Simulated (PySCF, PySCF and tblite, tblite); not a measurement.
**C₅H₁₂O: conformers and averaged spectra**

Which conformers does C₅H₁₂O (`COC(C)(C)C`) populate, and what do their averaged NMR parameters look like?

Programs: PySCF 2.14.0 with density-fitted response routines of our own, and tblite 0.8.0. All values are computed, except where a source is named. Atoms count from 0 throughout.

## Step 1: The starting structure

18 atoms, charge 0, multiplicity 1; geometry from: MMFF94s geometry.

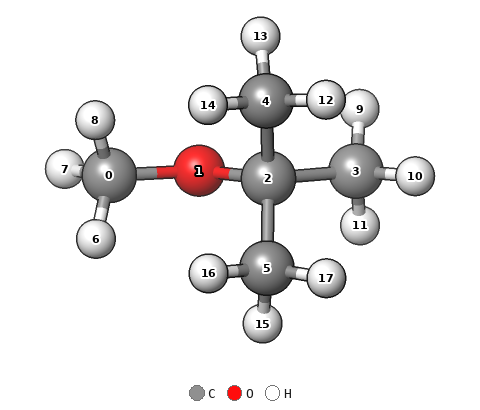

The starting geometry (carbon grey, oxygen red, hydrogen white), atoms numbered.

## Step 2: GFN2-xTB relaxation, conformer 1

What the job is given:

```
{"job": {"xc": "GFN2-xTB", "basis": "xTB", "kind": "relax"}, "charge": 0, "multiplicity": 1}
C      2.123500     0.311400     0.008600
O      0.920600     0.489400     0.754900
C     -0.288200     0.028500     0.167500
C     -1.390500     0.351300     1.188800
C     -0.608700     0.795200    -1.120700
C     -0.279700    -1.480700    -0.091900
H      2.315700    -0.738800    -0.190100
H      2.952700     0.711000     0.606600
H      2.083100     0.875000    -0.924400
H     -1.421700     1.415000     1.427700
H     -2.384500     0.037100     0.845200
H     -1.189700    -0.170300     2.147300
H     -1.620700     0.574100    -1.483500
H     -0.521800     1.877500    -0.973100
H      0.092100     0.547300    -1.925100
H      0.041400    -2.020000     0.820900
H      0.430200    -1.740600    -0.882500
H     -1.262600    -1.856000    -0.387900
```

Launch:

```bash
> OMP_NUM_THREADS=1 python ens_run.py task.json out
```

One launch serves the whole session.

Log:

```text
step      E/eV     max force
  0    -568.35172    0.937
  1    -568.39239    0.288
  2    -568.40009    0.256
  3    -568.40669    0.210
  4    -568.41270    0.201
  5    -568.41576    0.124
  6    -568.41738    0.078
  7    -568.41848    0.081
  8    -568.41924    0.075
  9    -568.41965    0.045
 10    -568.41991    0.040
 11    -568.42017    0.040
 12    -568.42017    0.040
 13    -568.42032    0.031
 14    -568.42056    0.032
 15    -568.42073    0.040
 16    -568.42103    0.049
 17    -568.42130    0.060
 18    -568.42161    0.059
 19    -568.42192    0.052
 20    -568.42220    0.045
 21    -568.42240    0.042
 22    -568.42255    0.036
 23    -568.42270    0.037
 24    -568.42285    0.042
 25    -568.42296    0.025
 26    -568.42300    0.011
 27    -568.42301    0.008
 28    -568.42303    0.008
 29    -568.42304    0.007
 30    -568.42305    0.007
 31    -568.42305    0.006
 32    -568.42306    0.007
 33    -568.42307    0.006
 34    -568.42307    0.004
 35    -568.42307    0.003
```

The energy fell by 0.071 eV, and the atoms moved 0.04 Å (root mean square).

## Step 3: DFT optimisation, start 1: PBE0-D3(BJ)/def2-SVP

What the job is given:

```
{"job": {"kind": "geom", "xc": "PBE0", "basis": "def2-SVP", "d3": "d3bj", "grid": 1, "maxiter": 40}, "charge": 0, "multiplicity": 1}
C      2.103836     0.322713     0.030634
O      0.913457     0.480200     0.757972
C     -0.301209     0.028359     0.157095
C     -1.372235     0.929790     0.778749
C     -0.288526     0.216686    -1.365841
C     -0.596973    -1.437336     0.501985
H      2.328277    -0.728957    -0.177367
H      2.888825     0.728826     0.667498
H      2.092237     0.879765    -0.912360
H     -1.151889     1.968622     0.550286
H     -2.355950     0.678622     0.393233
H     -1.368594     0.809513     1.858341
H     -1.285282     0.045697    -1.762947
H      0.017540     1.231224    -1.610667
H      0.393163    -0.482367    -1.844971
H     -0.511035    -1.589763     1.575396
H      0.091173    -2.109541    -0.005356
H     -1.607562    -1.688546     0.192241
```

Log:

```text
step      E/eV     max force
  0     -7413.88650   0.8477
  1     -7413.96831   0.3274
  2     -7413.97931   0.6515
  3     -7413.98483   0.3671
  4     -7413.98225   0.4723
  5     -7413.99469   0.1698
  6     -7414.00065   0.3341
  7     -7413.99799   0.2231
  8     -7414.00328   0.1003
  9     -7414.00399   0.0588
 10     -7414.00475   0.0808
 11     -7414.00536   0.0311
 12     -7414.00592   0.0810
 13     -7414.00635   0.0298
 14     -7414.00673   0.0283
 15     -7414.00699   0.0161
```

Run time: 2 min. Hardware: 1 thread of Arm Neoverse V2, shared host; peak memory 0.57 GiB.

The energy fell by 0.120 eV, and the atoms moved 0.23 Å (root mean square).

## Step 4: Shieldings, conformer 1: wB97X-D/pcSseg-1 in chloroform

What the job is given:

```
{"job": {"xc": "wB97X-D", "basis": "pcSseg-1", "solvent": "chloroform", "kind": "nmr", "pop": true}, "charge": 0, "multiplicity": 1}
C      2.097004     0.170991     0.131641
O      0.888333     0.658749     0.622396
C     -0.318427     0.120119     0.092681
C     -1.408824     0.924320     0.787364
C     -0.398080     0.323580    -1.420202
C     -0.453039    -1.361230     0.446921
H      2.206280    -0.923977     0.251774
H      2.896997     0.652630     0.712621
H      2.262310     0.414230    -0.935675
H     -1.297085     1.992451     0.549718
H     -2.409106     0.592343     0.472569
H     -1.322488     0.807869     1.877696
H     -1.389476     0.029234    -1.794752
H     -0.233784     1.382534    -1.670669
H      0.348499    -0.280053    -1.957856
H     -0.339663    -1.501243     1.532293
H      0.301717    -1.978832    -0.063324
H     -1.441916    -1.740207     0.148725
```

Log:

```text
coarse grid: 13960 points
cycle   1  E = -272.7361800373  dE =  6.321e-01  |g| = 5.986e-01  |ddm| = 3.356e+00
cycle   2  E = -272.7351402466  dE =  1.040e-03  |g| = 6.504e-01  |ddm| = 8.279e-01
cycle   3  E = -272.8048567115  dE = -6.972e-02  |g| = 5.539e-02  |ddm| = 4.406e-01
cycle   4  E = -272.8054017341  dE = -5.450e-04  |g| = 2.150e-02  |ddm| = 4.643e-02
cycle   5  E = -272.8055099240  dE = -1.082e-04  |g| = 2.922e-03  |ddm| = 1.827e-02
cycle   6  E = -272.8055121043  dE = -2.180e-06  |g| = 3.197e-04  |ddm| = 3.327e-03
final grid: 131712 points
cycle   7  E = -272.8561608737  dE = -2.138e-04  |g| = 4.082e-03  |ddm| = 4.419e-02
cycle   8  E = -272.8561646803  dE = -3.807e-06  |g| = 2.764e-03  |ddm| = 8.372e-03
cycle   9  E = -272.8561662382  dE = -1.558e-06  |g| = 7.296e-04  |ddm| = 2.254e-03
cycle  10  E = -272.8561663483  dE = -1.101e-07  |g| = 3.594e-04  |ddm| = 9.836e-04
cycle  11  E = -272.8561663719  dE = -2.356e-08  |g| = 4.334e-05  |ddm| = 3.023e-04
cycle  12  E = -272.8561663725  dE = -6.557e-10  |g| = 1.566e-05  |ddm| = 9.537e-05
converged SCF energy = -272.8561663725

GIAO shielding tensors (ppm)
atom      isotropic    diamagn.    paramagn.     s11        s22        s33       span
  0 C      134.906     244.323    -109.417    108.436    114.362    181.921     73.485
  1 O      287.218     400.153    -112.936    242.056    271.058    348.539    106.482
  2 C      113.697     241.295    -127.598     89.968     95.577    155.548     65.580
  3 C      151.529     247.890     -96.361    132.177    137.726    184.684     52.507
  4 C      159.115     249.915     -90.800    136.675    154.779    185.892     49.217
  5 C      159.755     249.635     -89.880    135.844    155.649    187.772     51.928
  6 H       28.142      30.419      -2.277     23.658     26.531     34.237     10.579
  7 H       27.956      28.631      -0.675     23.629     25.474     34.765     11.136
  8 H       28.178      30.213      -2.035     23.712     26.387     34.435     10.723
  9 H       30.154      30.579      -0.425     26.761     28.036     35.664      8.902
 10 H       30.415      30.433      -0.017     26.920     28.056     36.271      9.351
 11 H       30.139      30.585      -0.446     26.799     27.976     35.643      8.844
 12 H       30.429      31.117      -0.688     27.072     28.244     35.970      8.898
 13 H       30.466      31.235      -0.769     27.115     27.670     36.614      9.498
 14 H       29.765      31.780      -2.015     26.014     28.540     34.741      8.726
 15 H       30.555      31.159      -0.604     27.100     27.807     36.757      9.657
 16 H       29.625      31.681      -2.056     25.671     28.579     34.625      8.954
 17 H       30.473      31.102      -0.629     27.050     28.316     36.055      9.005
```

Wall time 23 s (1 thread of Arm Neoverse V2, shared host); peak memory 0.98 GiB.

Key values: HOMO -9.15 eV, LUMO 3.30 eV; dipole 1.62 D.

## Step 5: Single-point energy, conformer 1: PBE0/def2-TZVP in chloroform

Changed since step 4:

```diff
@@ -1,2 +1,2 @@
-{"job": {"xc": "wB97X-D", "basis": "pcSseg-1", "solvent": "chloroform", "kind": "nmr", "pop": true}, "charge": 0, "multiplicity": 1}
+{"job": {"xc": "PBE0", "basis": "def2-TZVP", "solvent": "chloroform", "kind": "sp"}, "charge": 0, "multiplicity": 1}
 C      2.097004     0.170991     0.131641
```

Log:

```text
coarse grid: 13960 points
cycle   1  E = -272.6769648440  dE =  4.070e-01  |g| = 6.333e-01  |ddm| = 2.805e+00
cycle   2  E = -272.6168719318  dE =  6.009e-02  |g| = 8.634e-01  |ddm| = 1.541e+00
cycle   3  E = -272.7583390427  dE = -1.415e-01  |g| = 1.073e-01  |ddm| = 1.103e+00
cycle   4  E = -272.7602922212  dE = -1.953e-03  |g| = 3.427e-02  |ddm| = 8.477e-02
cycle   5  E = -272.7605397368  dE = -2.475e-04  |g| = 4.442e-03  |ddm| = 2.656e-02
cycle   6  E = -272.7605431669  dE = -3.430e-06  |g| = 1.622e-03  |ddm| = 4.950e-03
final grid: 131712 points
cycle   7  E = -272.7489038959  dE = -9.998e-05  |g| = 1.204e-02  |ddm| = 9.266e-02
cycle   8  E = -272.7488821460  dE =  2.175e-05  |g| = 1.607e-02  |ddm| = 1.881e-02
cycle   9  E = -272.7489341748  dE = -5.203e-05  |g| = 1.608e-03  |ddm| = 1.012e-02
cycle  10  E = -272.7489346475  dE = -4.727e-07  |g| = 3.452e-04  |ddm| = 1.872e-03
cycle  11  E = -272.7489346722  dE = -2.466e-08  |g| = 9.713e-05  |ddm| = 4.553e-04
cycle  12  E = -272.7489346741  dE = -1.927e-09  |g| = 3.175e-05  |ddm| = 1.033e-04
cycle  13  E = -272.7489346743  dE = -2.132e-10  |g| = 2.756e-06  |ddm| = 2.628e-05
converged SCF energy = -272.7489346743
```

Run time: 20 s. Hardware: 1 thread of Arm Neoverse V2, shared host; peak memory 0.98 GiB.

Key values: HOMO -7.25 eV, LUMO 1.22 eV; dipole 1.50 D.

## Step 6: Couplings, conformer 1: B3LYP/pcSseg-1+pcJ-1

Changed since step 5:

```diff
@@ -1,2 +1,2 @@
-{"job": {"xc": "PBE0", "basis": "def2-TZVP", "solvent": "chloroform", "kind": "sp"}, "charge": 0, "multiplicity": 1}
+{"job": {"xc": "B3LYP", "basis": {"default": "pcSseg-1", "H": "pcJ-1"}, "nuclei": ["H", "F", "P", "Si", "B"], "kind": "j"}, "charge": 0, "multiplicity": 1}
 C      2.097004     0.170991     0.131641
```

Log:

```text
coarse grid: 13960 points
cycle   1  E = -272.8002192915  dE =  3.744e-01  |g| = 7.097e-01  |ddm| = 2.982e+00
cycle   2  E = -272.6859167017  dE =  1.143e-01  |g| = 1.048e+00  |ddm| = 1.697e+00
cycle   3  E = -272.9033760672  dE = -2.175e-01  |g| = 1.338e-01  |ddm| = 1.203e+00
cycle   4  E = -272.9065457808  dE = -3.170e-03  |g| = 3.815e-02  |ddm| = 1.140e-01
cycle   5  E = -272.9068654124  dE = -3.196e-04  |g| = 5.997e-03  |ddm| = 3.256e-02
cycle   6  E = -272.9068714561  dE = -6.044e-06  |g| = 2.738e-03  |ddm| = 7.348e-03
final grid: 131712 points
cycle   7  E = -272.9673330312  dE = -4.988e-05  |g| = 9.599e-03  |ddm| = 3.075e-02
cycle   8  E = -272.9673138016  dE =  1.923e-05  |g| = 1.337e-02  |ddm| = 1.813e-02
cycle   9  E = -272.9673546747  dE = -4.087e-05  |g| = 1.154e-03  |ddm| = 1.068e-02
cycle  10  E = -272.9673549145  dE = -2.398e-07  |g| = 2.796e-04  |ddm| = 1.255e-03
cycle  11  E = -272.9673549285  dE = -1.401e-08  |g| = 8.429e-05  |ddm| = 3.166e-04
cycle  12  E = -272.9673549300  dE = -1.415e-09  |g| = 2.118e-05  |ddm| = 7.166e-05
cycle  13  E = -272.9673549301  dE = -9.584e-11  |g| = 1.716e-06  |ddm| = 1.596e-05
converged SCF energy = -272.9673549301

Indirect spin-spin couplings (Hz)
  i      j    bonds     total        FC       PSO       DSO        SD
  6 H    7 H    2    -13.502   -13.298     2.030    -2.234         -
  6 H    8 H    2     -8.382    -8.229     1.901    -2.054         -
  6 H    9 H    5     -0.219     0.018     1.222    -1.459         -
  6 H   10 H    5     -0.417    -0.208     1.073    -1.282         -
  6 H   11 H    5     -0.187    -0.014     0.697    -0.870         -
  6 H   12 H    5     -0.275    -0.082     0.949    -1.142         -
  6 H   16 H    5     -0.165    -0.614    -2.421     2.869         -
  6 H   17 H    5     -0.440    -0.314     0.837    -0.963         -
  7 H    8 H    2    -13.096   -12.890     2.050    -2.256         -
  7 H   12 H    5     -0.457    -0.194     1.402    -1.664         -
  7 H   14 H    5     -0.188    -0.001     0.940    -1.127         -
  7 H   16 H    5     -0.271    -0.100     0.818    -0.989         -
  7 H   17 H    5     -0.367    -0.111     1.366    -1.622         -
  8 H    9 H    5     -0.161    -0.011     0.531    -0.680         -
  8 H   10 H    5     -0.424    -0.215     1.070    -1.279         -
  8 H   11 H    5     -0.225     0.010     1.204    -1.439         -
  8 H   12 H    5     -0.418    -0.282     0.898    -1.035         -
  8 H   15 H    5     -0.225     0.007     1.129    -1.361         -
  8 H   17 H    5     -0.337    -0.131     1.023    -1.229         -
  9 H   10 H    2    -13.257   -13.182     2.230    -2.305         -
  9 H   11 H    2    -13.901   -13.840     2.110    -2.171         -
  9 H   12 H    4     -0.342    -0.232     0.279    -0.390         -
  9 H   15 H    4     -0.267    -0.032     1.309    -1.544         -
  9 H   16 H    4      4.374     4.651     1.617    -1.894         -
  9 H   17 H    4      0.378     0.616     1.307    -1.546         -
 10 H   11 H    2    -13.343   -13.269     2.227    -2.301         -
 10 H   12 H    4      0.555     0.381    -1.196     1.371         -
 10 H   13 H    4     -0.304    -0.173     0.439    -0.570         -
 10 H   15 H    4     -0.303    -0.179     0.399    -0.524         -
 10 H   17 H    4      0.581     0.406    -1.203     1.378         -
 11 H   12 H    4      0.437     0.676     1.317    -1.556         -
 11 H   13 H    4     -0.302    -0.067     1.298    -1.533         -
 11 H   14 H    4      4.371     4.648     1.617    -1.894         -
 11 H   16 H    4     -0.186     0.052     1.302    -1.539         -
 11 H   17 H    4     -0.343    -0.226     0.323    -0.441         -
 12 H   13 H    2    -14.401   -14.337     2.161    -2.225         -
 12 H   14 H    2    -14.805   -14.779     2.089    -2.115         -
 12 H   16 H    4     -0.288    -0.175     0.358    -0.471         -
 12 H   17 H    4      0.674     0.528    -1.058     1.204         -
 13 H   14 H    2    -12.692   -12.646     2.086    -2.132         -
 13 H   15 H    4      4.295     4.566     1.616    -1.887         -
 13 H   16 H    4     -0.197     0.033     1.265    -1.495         -
 14 H   17 H    4     -0.285    -0.179     0.323    -0.429         -
 15 H   16 H    2    -12.761   -12.715     2.094    -2.140         -
 15 H   17 H    2    -14.264   -14.198     2.174    -2.239         -
 16 H   17 H    2    -14.827   -14.804     2.090    -2.113         -
```

Wall time 36 s (1 thread of Arm Neoverse V2, shared host); peak memory 1.1 GiB.

This run: HOMO -6.96 eV, LUMO 1.02 eV; dipole 1.23 D.

(Continued in part 2 of 2.)
